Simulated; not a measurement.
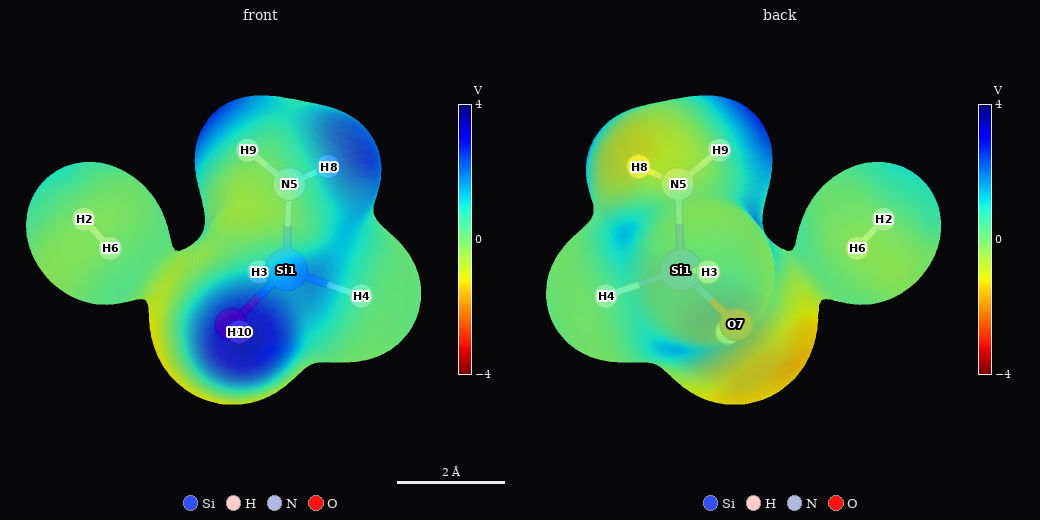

H5NOSi···H2. The molecular electrostatic potential painted on the density surface at 0.004 e/bohr³, seen from the front and from behind; red is negative and blue positive.

The product side of a reaction path; geometry: PBE0-D4/def2-TZVP.

Computed with an electronic-structure code, RKS PBE0-D4/def2-TZVPP.

```xyz
10

Si   -0.9013    0.4299   -0.1494
H     1.9920   -2.1026   -0.8937
H    -1.5727   -0.7244   -0.7854
H    -1.8186    1.5797    0.0697
N    -0.3454    0.0146    1.4075
H     1.7004   -1.4492   -1.1109
O     0.2608    0.8187   -1.2562
H    -0.3557    0.6652    2.1731
H     0.2149   -0.7982    1.5994
H     0.8256    1.5662   -1.0541
```

**Where is the surface potential most negative and most positive?**

The most negative region (about −1.6 V) lies over O7, the most positive (about +3.3 V) over H10. O7 is a likely acceptor of a hydrogen bond.

Cost: the PBE0-D4/def2-TZVPP run behind this (10 atoms in its input) took 2.5 s on 2 threads of Arm Neoverse V2. The command was `dft run in.yaml --threads 2 --pin off --events-out ev --progress --plain --max-ram 4352MiB`. The host was shared, so the time is rough. The program was a development build.
